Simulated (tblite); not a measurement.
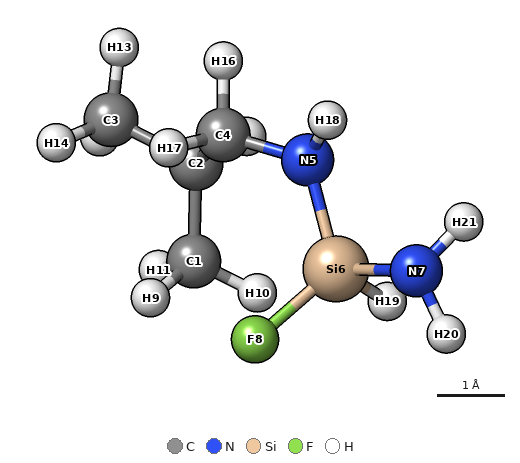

Figure 1. The input geometry (ball-and-stick view, seen at a tilt; atoms are numbered from 1 in the order of the input).

**Geometry relaxation, with input and output: C4H13FN2Si (part 1 of 3)**

System: C4H13FN2Si.
Method: GFN2-xTB geometry optimisation, gas phase (tblite 0.8.0).

It belongs to a series of runs on one base structure; here: H on C replaced by iPr.

Input file:
```
{"job": {"kind": "relax", "xc": "GFN2-xTB", "basis": "xTB"}, "charge": 0, "multiplicity": 1}
C     -1.238700    -0.344800     1.124500
C     -1.303800    -0.125000    -0.356900
C     -2.643400     0.439400    -0.768700
C     -0.159500     0.634500    -0.973300
N      1.136200     0.098600    -0.841200
Si     1.920100    -0.047700     0.688300
N      3.714000     0.137800     0.403200
F      1.492600     1.036600     1.889300
H     -1.131900     0.609500     1.703900
H     -0.540000    -1.099600     1.461500
H     -2.275700    -0.733000     1.427900
H     -1.309300    -1.168400    -0.809400
H     -2.711300     0.434500    -1.866500
H     -2.747300     1.464400    -0.357500
H     -3.431700    -0.237700    -0.387400
H     -0.397100     0.627800    -2.067200
H     -0.223400     1.733700    -0.722300
H      1.781100     0.508600    -1.553200
H      1.784300    -1.454500     1.162200
H      4.263000    -0.141400     1.265400
H      4.012700    -0.415400    -0.422900
```

The first line tells a small driver script what to run in tblite; the rest is the geometry in Å.

Launch command:
```bash
OMP_NUM_THREADS=1 python <driver script> task.json out
```

Log:
```
step      E/eV     max force
  0    -750.35646    2.783
  1    -750.77498    1.206
  2    -750.90065    0.746
  3    -750.95411    0.653
  4    -750.98941    0.486
  5    -751.01680    0.519
  6    -751.03936    0.460
  7    -751.05978    0.311
  8    -751.07370    0.253
  9    -751.08430    0.222
 10    -751.09251    0.193
 11    -751.09983    0.196
 12    -751.10673    0.214
 13    -751.11226    0.206
 14    -751.11647    0.165
 15    -751.12001    0.138
 16    -751.12303    0.131
 17    -751.12552    0.124
 18    -751.12761    0.130
 19    -751.12978    0.120
 20    -751.13238    0.157
 21    -751.13551    0.180
 22    -751.13902    0.156
 23    -751.14251    0.139
 24    -751.14545    0.109
 25    -751.14772    0.119
 26    -751.14971    0.098
 27    -751.15186    0.107
 28    -751.15446    0.132
 29    -751.15750    0.118
 30    -751.16085    0.134
 31    -751.16434    0.126
 32    -751.16776    0.123
 33    -751.17095    0.118
 34    -751.17402    0.128
 35    -751.17705    0.143
 36    -751.17984    0.171
 37    -751.18190    0.228
 38    -751.18471    0.111
 39    -751.18772    0.106
 40    -751.19074    0.136
 41    -751.19613    0.377
 42    -751.20171    0.189
 43    -751.20771    0.421
 44    -751.21746    0.251
 45    -751.22556    0.457
 46    -751.24310    0.351
 47    -751.24899    0.150
 48    -751.25366    0.438
 49    -751.25810    0.125
 50    -751.26226    0.114
 51    -751.26687    0.133
 52    -751.26917    0.123
 53    -751.27200    0.107
 54    -751.27416    0.084
 55    -751.27576    0.085
 56    -751.27700    0.093
 57    -751.27801    0.083
 58    -751.27920    0.072
 59    -751.28098    0.079
 60    -751.28307    0.091
 61    -751.28509    0.099
 62    -751.28673    0.084
 63    -751.28818    0.081
 64    -751.28978    0.097
 65    -751.29152    0.102
 66    -751.29306    0.093
 67    -751.29425    0.078
 68    -751.29533    0.074
 69    -751.29649    0.068
 70    -751.29768    0.074
 71    -751.29866    0.070
 72    -751.29940    0.073
 73    -751.30011    0.061
 74    -751.30107    0.093
 75    -751.30225    0.085
 76    -751.30342    0.081
 77    -751.30413    0.063
 78    -751.30465    0.063
 79    -751.30515    0.068
 80    -751.30588    0.088
 81    -751.30668    0.102
 82    -751.30747    0.104
 83    -751.30809    0.090
 84    -751.30862    0.070
 85    -751.30918    0.050
 86    -751.30983    0.051
 87    -751.31054    0.055
 88    -751.31120    0.050
 89    -751.31172    0.063
 90    -751.31208    0.039
 91    -751.31234    0.049
 92    -751.31256    0.039
 93    -751.31282    0.038
 94    -751.31315    0.040
 95    -751.31342    0.033
 96    -751.31371    0.036
 97    -751.31401    0.038
 98    -751.31435    0.045
 99    -751.31470    0.040
100    -751.31498    0.037
101    -751.31519    0.038
102    -751.31539    0.041
103    -751.31573    0.038
104    -751.31626    0.047
105    -751.31686    0.058
106    -751.31735    0.048
107    -751.31777    0.052
108    -751.31819    0.045
109    -751.31865    0.038
110    -751.31915    0.053
111    -751.31960    0.049
112    -751.31995    0.046
113    -751.32034    0.040
114    -751.32078    0.046
115    -751.32120    0.044
116    -751.32150    0.039
117    -751.32169    0.041
118    -751.32185    0.027
119    -751.32209    0.034
120    -751.32240    0.033
121    -751.32276    0.034
122    -751.32304    0.037
123    -751.32323    0.033
124    -751.32340    0.026
125    -751.32360    0.038
126    -751.32384    0.030
127    -751.32405    0.038
128    -751.32423    0.038
129    -751.32441    0.034
130    -751.32467    0.035
131    -751.32506    0.042
132    -751.32553    0.049
133    -751.32610    0.044
134    -751.32674    0.042
135    -751.32736    0.059
136    -751.32744    0.080
137    -751.32800    0.053
138    -751.32834    0.045
139    -751.32871    0.041
140    -751.32916    0.043
141    -751.32947    0.054
142    -751.32974    0.051
143    -751.33016    0.042
144    -751.33048    0.042
145    -751.33086    0.043
146    -751.33124    0.039
147    -751.33164    0.070
148    -751.33189    0.046
149    -751.33214    0.051
150    -751.33229    0.035
151    -751.33245    0.025
152    -751.33261    0.029
153    -751.33276    0.042
154    -751.33289    0.044
155    -751.33303    0.027
156    -751.33321    0.024
157    -751.33345    0.029
158    -751.33374    0.038
159    -751.33404    0.054
160    -751.33439    0.057
161    -751.33467    0.035
162    -751.33501    0.038
163    -751.33531    0.038
164    -751.33592    0.048
165    -751.33643    0.046
166    -751.33685    0.127
167    -751.33750    0.071
168    -751.33791    0.063
169    -751.33846    0.046
170    -751.33886    0.057
171    -751.33932    0.068
172    -751.33978    0.066
173    -751.34027    0.055
174    -751.34016    0.216
175    -751.34126    0.050
176    -751.34180    0.048
177    -751.34264    0.156
178    -751.34322    0.036
179    -751.34357    0.038
180    -751.34377    0.209
181    -751.34438    0.034
182    -751.34454    0.033
183    -751.34491    0.089
184    -751.34507    0.082
185    -751.34532    0.027
186    -751.34553    0.038
187    -751.34575    0.036
188    -751.34587    0.025
189    -751.34600    0.027
190    -751.34613    0.029
191    -751.34629    0.033
192    -751.34657    0.034
193    -751.34702    0.035
194    -751.34747    0.040
195    -751.34761    0.104
196    -751.34808    0.029
197    -751.34841    0.033
198    -751.34883    0.035
199    -751.34907    0.037
200    -751.34934    0.060
201    -751.34959    0.028
202    -751.34969    0.056
203    -751.34979    0.063
204    -751.34987    0.038
205    -751.34995    0.018
206    -751.35002    0.017
207    -751.35011    0.020
208    -751.35017    0.017
209    -751.35022    0.017
210    -751.35027    0.024
211    -751.35034    0.031
212    -751.35041    0.032
213    -751.35049    0.029
214    -751.35057    0.024
215    -751.35068    0.023
216    -751.35081    0.023
217    -751.35096    0.035
218    -751.35109    0.029
219    -751.35122    0.048
220    -751.35133    0.031
221    -751.35149    0.028
222    -751.35164    0.029
223    -751.35183    0.038
224    -751.35201    0.039
225    -751.35217    0.035
226    -751.35232    0.027
227    -751.35247    0.028
228    -751.35264    0.029
229    -751.35283    0.061
230    -751.35306    0.062
231    -751.35359    0.060
232    -751.35392    0.078
233    -751.35455    0.074
234    -751.35520    0.094
235    -751.35589    0.071
236    -751.35626    0.089
237    -751.35654    0.082
238    -751.35680    0.062
239    -751.35723    0.053
240    -751.35749    0.048
241    -751.35778    0.051
242    -751.35798    0.040
243    -751.35816    0.026
244    -751.35835    0.037
245    -751.35847    0.033
246    -751.35855    0.032
247    -751.35861    0.032
248    -751.35869    0.020
249    -751.35876    0.022
250    -751.35887    0.023
251    -751.35899    0.023
252    -751.35916    0.037
253    -751.35933    0.031
254    -751.35952    0.035
255    -751.35971    0.033
256    -751.35988    0.026
257    -751.36004    0.027
258    -751.36018    0.024
259    -751.36030    0.028
260    -751.36042    0.023
261    -751.36058    0.031
262    -751.36076    0.030
263    -751.36094    0.036
264    -751.36112    0.030
265    -751.36130    0.034
266    -751.36154    0.030
267    -751.36159    0.081
268    -751.36193    0.034
269    -751.36209    0.023
270    -751.36231    0.043
271    -751.36241    0.021
272    -751.36251    0.045
273    -751.36258    0.024
274    -751.36262    0.033
275    -751.36267    0.021
276    -751.36271    0.008
```

Trajectory as extended XYZ (Å, eV, eV/Å), 23 of the 277 frames kept, from step=0 to step=276:
```
21
Properties=species:S:1:pos:R:3:forces:R:3 step=0 energy=-750.35646
C    -1.2387   -0.3448    1.1245   -2.0250   0.4240   1.7180
C    -1.3038   -0.1250   -0.3569    0.1580  -2.1510  -0.4410
C    -2.6434    0.4394   -0.7687   -0.4110   0.3450  -0.0240
C    -0.1595    0.6345   -0.9733   -1.2780   1.6900  -1.8040
N     1.1362    0.0986   -0.8412    2.0420   0.2420   0.2540
Si    1.9201   -0.0477    0.6883    1.9180  -0.0940   0.4870
N     3.7140    0.1378    0.4032   -0.9660  -0.7900   0.8110
F     1.4926    1.0366    1.8893    0.4390  -1.0160  -1.1190
H    -1.1319    0.6095    1.7039    0.2350  -0.8420  -0.5700
H    -0.5400   -1.0996    1.4615    0.1750   0.2670  -0.1260
H    -2.2757   -0.7330    1.4279    1.2830   0.3630  -0.1940
H    -1.3093   -1.1684   -0.8094    0.3720   0.7910   0.2810
H    -2.7113    0.4345   -1.8665   -0.1050   0.3150   0.4040
H    -2.7473    1.4644   -0.3575   -0.2490  -0.6350  -0.3900
H    -3.4317   -0.2377   -0.3874    0.2580   0.6640  -0.1470
H    -0.3971    0.6278   -2.0672    0.1630   0.0220   0.2910
H    -0.2234    1.7337   -0.7223    0.0420  -0.6790   0.3260
H     1.7811    0.5086   -1.5532   -0.8160  -0.5020   0.7220
H     1.7843   -1.4545    1.1622   -0.3380   0.6240   0.0890
H     4.2630   -0.1414    1.2654   -0.7930   0.4050  -1.6690
H     4.0127   -0.4154   -0.4229   -0.1050   0.5580   1.1020
21
Properties=species:S:1:pos:R:3:forces:R:3 step=13 energy=-751.11226
C    -1.2817   -0.3368    1.1368   -0.0770   0.0180   0.0390
C    -1.3129   -0.2049   -0.3835   -0.0070  -0.0740  -0.0320
C    -2.6509    0.4188   -0.7971    0.0160  -0.0030  -0.0170
C    -0.1841    0.6522   -0.9787   -0.1370   0.0460  -0.0560
N     1.1715    0.1581   -0.7894   -0.1420   0.0670  -0.0150
Si    1.9843   -0.1519    0.6831   -0.0430   0.0390  -0.0940
N     3.6610    0.0897    0.3995    0.0600   0.0310  -0.0010
F     1.6007    0.9146    1.8310    0.0450  -0.0040   0.0690
H    -1.1048    0.6245    1.6108    0.0440   0.0120  -0.0280
H    -0.5204   -1.0347    1.4629    0.0240   0.0720  -0.0080
H    -2.2373   -0.7178    1.4924   -0.0460   0.0180  -0.0270
H    -1.2297   -1.2070   -0.8153   -0.0430  -0.0320  -0.0340
H    -2.7493    0.4931   -1.8782    0.0740  -0.0090  -0.0040
H    -2.7286    1.4203   -0.3774   -0.0330  -0.0150  -0.0130
H    -3.4871   -0.1723   -0.4274    0.0730  -0.0030   0.0100
H    -0.3595    0.6857   -2.0616    0.0080   0.0460   0.0530
H    -0.3079    1.6810   -0.6009    0.1590  -0.1040   0.0790
H     1.7546    0.4460   -1.5619   -0.0260  -0.0810   0.1020
H     1.6235   -1.4369    1.2683    0.0280  -0.0450  -0.0050
H     4.2660   -0.0308    1.1942    0.0340   0.0450   0.0050
H     4.0836   -0.3329   -0.4083   -0.0130  -0.0230  -0.0240
21
Properties=species:S:1:pos:R:3:forces:R:3 step=25 energy=-751.14772
C    -1.3074   -0.3115    1.1254   -0.0020   0.0070   0.0310
C    -1.3315   -0.2184   -0.3949   -0.0600   0.0110   0.0240
C    -2.6582    0.4026   -0.8318   -0.0410   0.0300  -0.0230
C    -0.1920    0.6537   -0.9309   -0.0130   0.0240   0.0170
N     1.1426    0.1060   -0.7663    0.0150   0.0130   0.0380
Si    2.0017   -0.1732    0.6867    0.0420  -0.0120   0.0300
N     3.6643    0.1268    0.3593    0.0000  -0.0730  -0.0200
F     1.6938    0.8623    1.8873   -0.0720  -0.0160  -0.0360
H    -1.1220    0.6729    1.5454   -0.0240   0.0110   0.0820
H    -0.5291   -0.9799    1.4710   -0.0110  -0.0120   0.0200
H    -2.2606   -0.6750    1.5006   -0.0300  -0.0290   0.0030
H    -1.2481   -1.2181   -0.8301    0.0400  -0.0380   0.0130
H    -2.7183    0.4841   -1.9136   -0.0190  -0.0340  -0.0480
H    -2.7627    1.4000   -0.4118    0.0280   0.0410   0.0180
H    -3.4955   -0.1945   -0.4795    0.0050  -0.0490  -0.0430
H    -0.3615    0.8006   -1.9994    0.0210   0.0080  -0.0790
H    -0.2756    1.6336   -0.4463    0.0480   0.0990   0.0450
H     1.7239    0.3343   -1.5561   -0.0090  -0.0270  -0.0280
H     1.6611   -1.4744    1.2561    0.0410   0.0100   0.0060
H     4.2872    0.0781    1.1494   -0.0020   0.0390  -0.0270
H     4.0791   -0.3521   -0.4211    0.0430  -0.0040  -0.0240
21
Properties=species:S:1:pos:R:3:forces:R:3 step=38 energy=-751.18471
C    -1.3909   -0.2652    1.1577   -0.0100  -0.0200  -0.0580
C    -1.3485   -0.1687   -0.3658    0.0760   0.0320  -0.0490
C    -2.6683    0.3837   -0.9063    0.0180   0.0100   0.0300
C    -0.1776    0.7182   -0.8217    0.0420   0.0760  -0.0270
N     1.1250    0.0836   -0.7162   -0.0120   0.0710   0.0070
Si    2.0609   -0.2405    0.6764   -0.0330   0.0170  -0.0430
N     3.6940    0.1117    0.2663    0.0580   0.0630   0.0570
F     1.6846    0.7726    1.8705    0.0420   0.0260  -0.0180
H    -1.2560    0.7178    1.6065   -0.0490  -0.0630  -0.0290
H    -0.5937   -0.9113    1.5116   -0.0410   0.0310   0.0680
H    -2.3463   -0.6693    1.4867    0.0380  -0.0390   0.0180
H    -1.1928   -1.1692   -0.7862   -0.0120   0.0140   0.0310
H    -2.6562    0.4445   -1.9935    0.0130  -0.0260   0.0440
H    -2.8576    1.3780   -0.5104    0.0390   0.0510   0.0170
H    -3.4931   -0.2585   -0.6053    0.0010  -0.0140  -0.0350
H    -0.3352    1.0016   -1.8664    0.0120  -0.0680  -0.0030
H    -0.1911    1.6464   -0.2364   -0.0060  -0.0520   0.0610
H     1.6219    0.0608   -1.5896   -0.0820  -0.0660  -0.0360
H     1.8167   -1.5551    1.2708   -0.0240   0.0210  -0.0240
H     4.3491    0.2941    1.0086   -0.0560  -0.0260   0.0240
H     4.1464   -0.4173   -0.4574   -0.0130  -0.0360  -0.0330
21
Properties=species:S:1:pos:R:3:forces:R:3 step=50 energy=-751.26226
C    -1.4631   -0.2600    1.1741   -0.0350   0.0040  -0.0180
C    -1.3199   -0.1528   -0.3440   -0.0930  -0.0020   0.0110
C    -2.6216    0.3729   -0.9509   -0.0180   0.0250   0.0030
C    -0.1558    0.7810   -0.7301   -0.0180  -0.0650  -0.0040
N     1.1582    0.1823   -0.7462   -0.0180  -0.0480   0.0950
Si    2.1035   -0.2381    0.6171   -0.0140  -0.0060  -0.0120
N     3.7307    0.1168    0.2069    0.0630   0.0070   0.0090
F     1.7624    0.7712    1.8216   -0.0340   0.0480  -0.0660
H    -1.4745    0.7348    1.6157   -0.0450  -0.0250  -0.0060
H    -0.6404   -0.8103    1.6206    0.0370   0.0010  -0.0610
H    -2.3948   -0.7610    1.4355    0.0620  -0.0190  -0.0200
H    -1.1359   -1.1494   -0.7656    0.0900   0.0430   0.0560
H    -2.5440    0.4312   -2.0352   -0.0310  -0.0170   0.0180
H    -2.8469    1.3669   -0.5710    0.0230   0.0060   0.0170
H    -3.4518   -0.2842   -0.6978    0.0240   0.0160  -0.0290
H    -0.3398    1.1820   -1.7294   -0.0400   0.0630  -0.0550
H    -0.1299    1.6156   -0.0300    0.0090   0.0450   0.0500
H     1.3254   -0.3295   -1.5967    0.0050  -0.0620   0.0180
H     1.8644   -1.5542    1.2154   -0.0190   0.0140  -0.0070
H     4.3492    0.4025    0.9467    0.0240  -0.0480  -0.0050
H     4.2157   -0.4595   -0.4573    0.0270   0.0190   0.0050
```

Timing: the GFN2-xTB geometry optimisation behind this (21 atoms in its input) needed 1.8 s of wall time on one thread of Arm Neoverse V2, with a peak memory of 0.18 GiB. The host was shared with other jobs.
